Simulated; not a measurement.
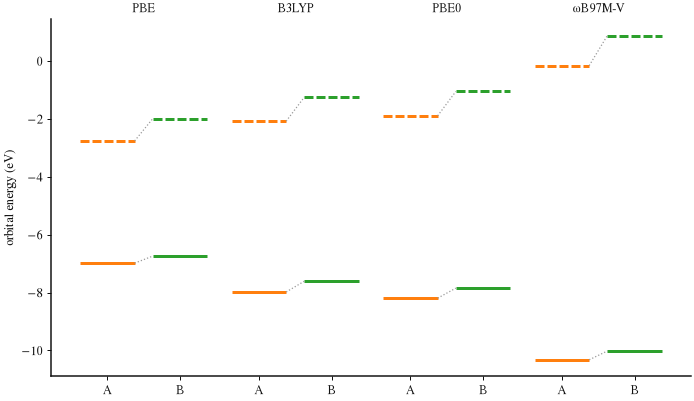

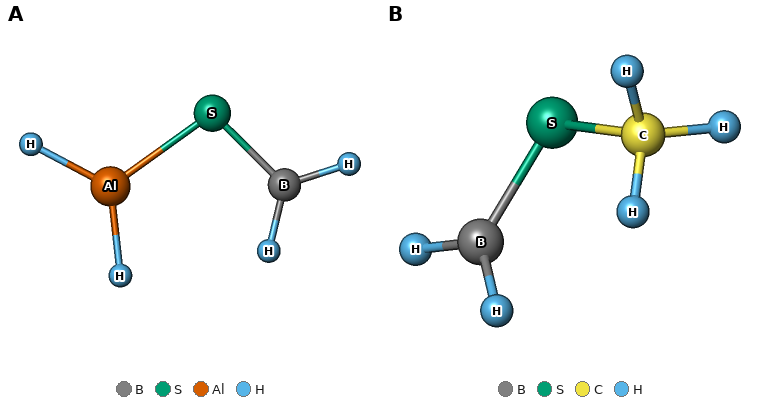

One change: A, AlBH₄S (SMILES B[S][AlH2]), becomes B, CH₅BS (SMILES BSC). AlH₂ on S is replaced by CH₃. HOMO (solid) and LUMO (dashed) computed in def2-TZVPP at PBE0-D4/def2-TZVP geometries, both minima by their frequencies, gas phase. Empty levels above zero depend strongly on the basis.

What does the change do to HOMO and LUMO?

Answer. PBE: the HOMO rises by 0.24 eV, the LUMO rises by 0.77 eV, and the separation goes from 4.22 to 4.75 eV. B3LYP: the HOMO rises by 0.37 eV, the LUMO rises by 0.83 eV, and the separation goes from 5.90 to 6.36 eV. PBE0: the HOMO rises by 0.35 eV, the LUMO rises by 0.84 eV, and the separation goes from 6.30 to 6.80 eV. ωB97M-V: the HOMO rises by 0.30 eV, the LUMO rises by 1.04 eV, and the separation goes from 10.16 to 10.90 eV.

Do the functionals agree on the effect?

Answer. They agree on the direction for both levels; the HOMO shift lies between 0.24 and 0.37 eV and the LUMO shift between 0.77 and 1.04 eV, while the separations themselves differ by up to 6.1 eV between functionals.
